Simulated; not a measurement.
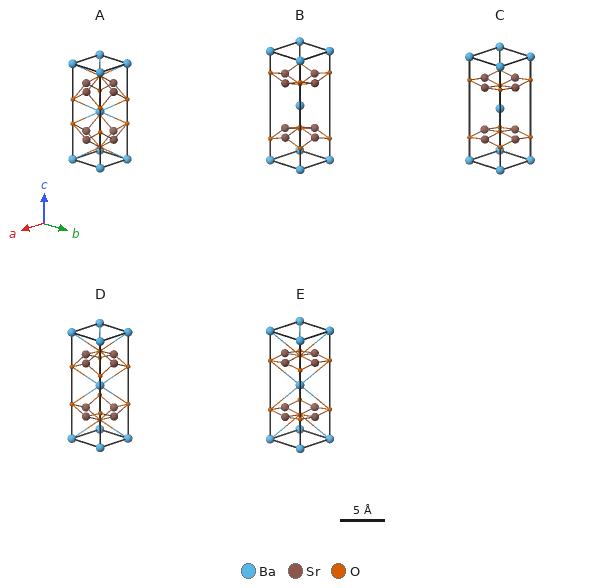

5 geometries from one relaxation of crystalline BaSr₂O₂ (built on the ThCr2Si2 type) (coarse preliminary run), in shuffled order. The picture is a ball-and-stick view of the conventional cell (2 times the calculation's cell), seen from a free direction. Lengths and directions refer to the drawn axes.

Case: ThCr2Si2 type (I4/mmm, No. 139).

Computed with an electronic-structure code, DFT PBE, scalar-relativistic, plane waves, PAW. (plane-wave cutoff 420 eV; k-point mesh 6 × 6 × 6; occupations gaussian; smearing width 0.1 eV; no spin polarisation; cell and atoms relaxed; force threshold 0.04 eV/Å; at most 70 steps)

### Order the frames from highest to lowest energy.

A, D, E, C, B. They are steps 0, 3, 6, 9, 17, at +4.304 eV per cell of the calculation, +2.959 eV per cell of the calculation, +1.997 eV per cell of the calculation, +0.620 eV per cell of the calculation relative to the last. The largest moves relative to the cell, 2.35 Å, are those of O atoms. Sr and Ba stay in place. Cell: a = b 4.449 → 4.840 Å (+8.8 %), c 11.674 → 13.287 Å (+13.8 %). Volume +34.7 %. Near-neighbour distances that change, for instance: Ba–O 3.473 → 5.284 Å, Ba–O 4.366 → 2.617 Å, Sr–Sr 3.146 → 3.422 Å, O–Sr 2.654 → 2.521 Å. Bond angles that change, for instance: Sr–O–Sr 113.9° → 147.5°, O–Sr–O 113.9° → 147.5°, Sr–O–Sr 72.7° → 85.5°. The space group stays I4/mmm (No. 139). The energy falls by 4.304 eV per cell of the calculation in 15 accepted moves (17 points after the start). Largest force component: 1.2 eV/Å at the start, 0.0027 eV/Å at the end. The pressure goes from 0.99 to 0.10 GPa. The SCF was repeated twice at an unchanged geometry on a basis and grid sized afresh for the cell, which shifted the energy by 0.167 eV per cell of the calculation at most. The run took 2.4 min on 1 thread of Arm Neoverse V1, with other jobs on the host, peak memory 0.44 GiB.
